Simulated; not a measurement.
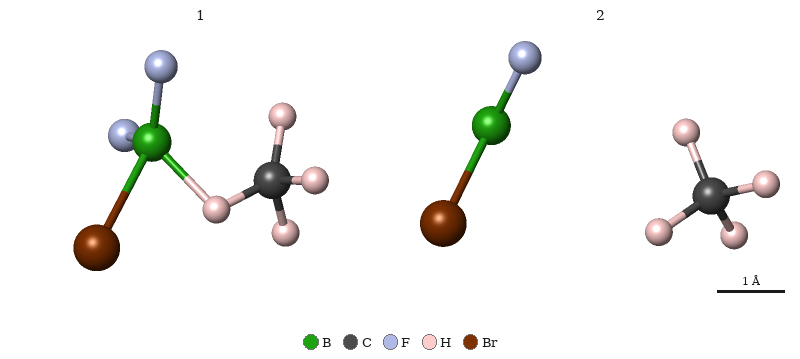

Two geometries of CH$_{4}$BBrF$_{2}$ (started from a transition state, displaced along its imaginary mode), drawn at one scale. One is the start of a relaxation, the other its converged end. A ball-and-stick model, seen at a tilt.

Computed with RKS PBE0-D4/def2-TZVP. Settings: force threshold 0.005 eV/Å; at most 200 steps.

Q: Which of the two is the end point?

A: Structure 2 is the relaxed one. The largest move after the best rigid fit is that of the B atom, 0.95 Å. By element the largest moves are B 0.95 Å, Br 0.89 Å, H 0.80 Å, C 0.63 Å, F 0.56 Å. Some distances before and after: B–C 1.915 → 3.496 Å, B–H 1.430 → 2.996 Å, Br–H 2.052 → 3.346 Å, B–Br 2.083 → 1.903 Å. Bonds break, among them: B–H (1.43 → 3.00 Å). Among the angles between lasting bonds that change: H–C–H 132.8° → 110.3°, H–C–H 96.6° → 109.1°, H–C–H 97.7° → 109.2°. Over 15 accepted moves (16 points after the start) the energy falls by 1.445 eV. The largest force component goes from 2.8 to 0.0047 eV/Å. The line search rejected the trial step at point 6 of the run, counted from 0. Cost: 32 s on 8 threads of AMD EPYC 7R43 64-Core (shared host).
